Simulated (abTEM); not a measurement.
# Simulated microscope pictures of FeNi₃ along [110]

FeNi₃ in the cubic space group Pm3̄m, with a = 3.554 Å. Multislice simulation (abTEM) with 200 keV electrons focused to a probe of 18 mrad half-angle, through 30 Å of crystal along [110], averaged over 2 snapshots of vibrating atoms. The potential is that of free atoms plus the change by bonding from a PBE density from GPAW (a 450 eV cutoff and 7 × 7 × 7 k-points). The annular bright-field detector collects from 9 to 18 mrad. Columns that are equal by symmetry are averaged. Symbols in the lower left quarter mark the atom columns.

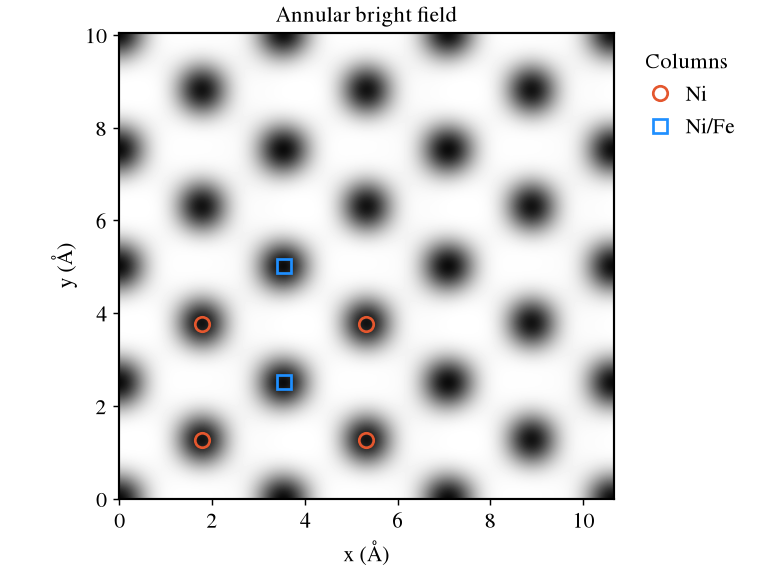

In the annular bright field atoms are dark: the Ni/Fe column lies about 54 % under the open gap and Ni about 53 %.

The run (abTEM, STEM image, FeNi3) took 21 s on 1 thread of Arm Neoverse N1, shared host.
